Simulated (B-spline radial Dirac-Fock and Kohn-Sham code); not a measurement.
Nobelium (Z = 102). Computed with a B-spline radial code: a Dirac–Hartree–Slater potential of the neutral atom, no hole, surface-current nucleus.

A figure with this caption is to be made: «K-shell internal conversion coefficients against transition energy, at the marked points and joined by straight lines (also across edges).» What will it show?

E3 goes from 0.190 at 200 keV to 0.0272 at 1060 keV; M4 goes from 26.2 at 200 keV to 0.297 at 1060 keV; E5 goes from 0.342 at 200 keV to 0.0876 at 1060 keV.

Here it is:

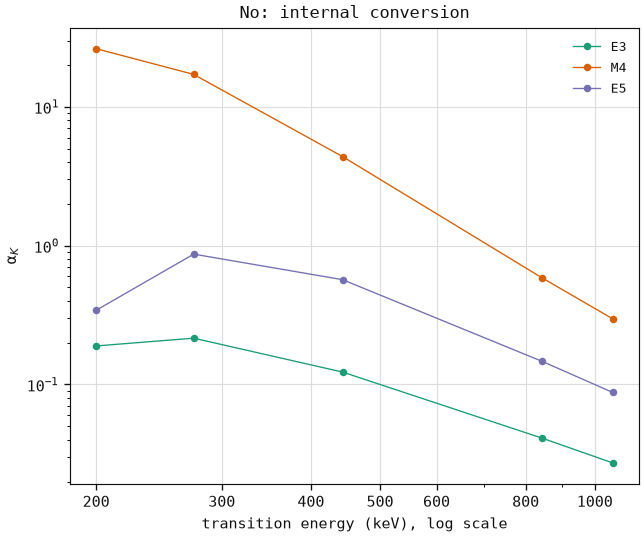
